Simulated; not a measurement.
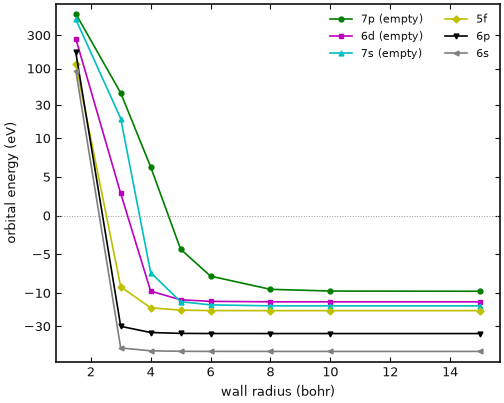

Bk²⁺ (Z = 97, 95 electrons); electrons: [Rn] 5f9. It is put inside a hard spherical wall of varying radius. All numbers are computed, not measured: scalar-relativistic Kohn-Sham, LDA (Slater exchange, VWN5 correlation), spin-unpolarised, spherical densities, finite nucleus (the in-house radial solver). The plot shows the outer orbital energies, on a scale that is linear within ±10 eV and logarithmic beyond.

**How do the levels move, and do any cross?**

The levels rise as the wall closes in: 5f goes from −17.9 eV at 15 bohr to 116.3 eV at 1.5 bohr and passes zero between 3 and 1.5 bohr. On compression 6d drops below 7s between 5 and 4 bohr and 5f drops below 6p between 3 and 1.5 bohr; in each crossing pair the level of higher l rises less. The fastest to rise is 7p (by 619.4 eV), the slowest 5f (by 134.2 eV): the wall presses hardest on the most extended orbitals.

Timing: 8 timed runs behind this took 0.14 to 0.18 s of wall time each (median 0.17 s), on one thread (processor not recorded).
